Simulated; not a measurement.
# CaCrSe3: what the fields show

```xyz
10
Lattice="6.7637 0.0000 0.0000 -3.3819 5.8576 0.0000 0.0000 0.0000 5.7455" Properties=species:S:1:pos:R:3 pbc="T T T"
Ca    0.0000    3.9051    4.3091
Ca    3.3819    1.9525    1.4364
Cr    0.0000    0.0000    0.0000
Cr    0.0000    0.0000    2.8727
Se    3.3819    3.8307    4.3091
Se    1.7553    1.0134    4.3091
Se    5.0084    1.0134    4.3091
Se    0.0000    2.0268    1.4364
Se    1.6266    4.8441    1.4364
Se   -1.6266    4.8441    1.4364
```

Space group P6₃/mmc; a structure generated by program, which may or may not match a known phase; the SCF solution may not be the lowest one; the program warned that another magnetic order may lie lower; spin-polarised.

Method: DFT PBE, scalar-relativistic, plane waves, PAW.

In a PAW calculation such maps are meaningful between the atoms, not at the nuclei.

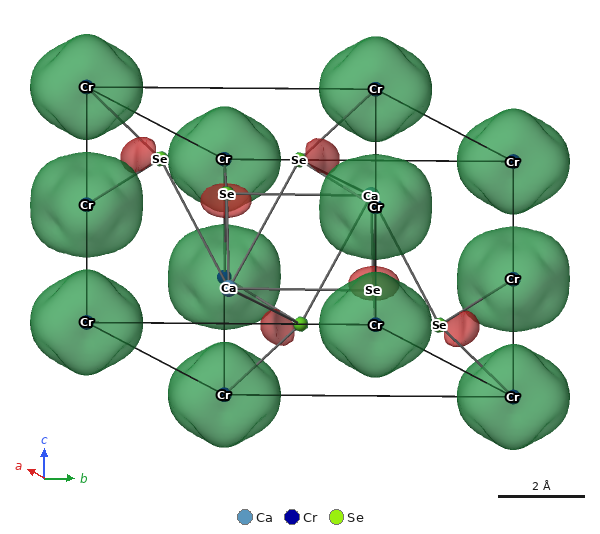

Figure 1. Isosurfaces of the magnetisation density (up minus down) at +0.03 (green) and −0.03 e/Å³ (red), seen at an oblique angle. Sticks mark near contacts.

Q: Which atoms carry the moments, and with what signs?

A: The largest spin moments sit on Cr: +2.1 μB (×2) in one cell of 10 atoms, with smaller moments on other sites: Se (up to −0.09 μB): parallel main moments (a ferromagnetic arrangement) in this solution. The cell of the calculation (10 atoms) carries 4.0 μB of net spin moment.

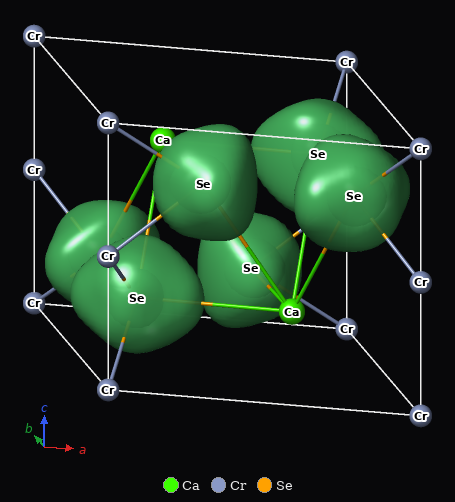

Figure 2. Isosurface of the ELF at 0.7 (green), seen slightly off an axis. Only the valence region is drawn (cores and ρ < 0.01 e/Å³ removed). Sticks mark near contacts.

Q: Where are the electrons localised?

A: The surface consists of six regions wrapped around Se (the valence shell of each), counted in one cell of 10 atoms. Regions shared between cells count once. Profiles from the grid: Cr–Se (2.48 Å): the ELF is about 0.55 at the midpoint. Ca–Se (3.38 Å): the ELF is about 0.30 at the midpoint and 0.05 at its lowest between the atoms; no localised pair shows between them.

Run time: the PBE cell relaxation behind this (10 atoms in its input) took 40 min (wall time) on one thread of Intel Xeon at 2.5 GHz (Skylake/Cascade Lake), with a peak memory of 1.3 GiB. The command was `dft run input.yaml --threads 1 --pin off --max-ram 2560MiB --backend cpu --events-out ev --progress --plain --runs-dir out`. The host was shared, and the program was a development build.
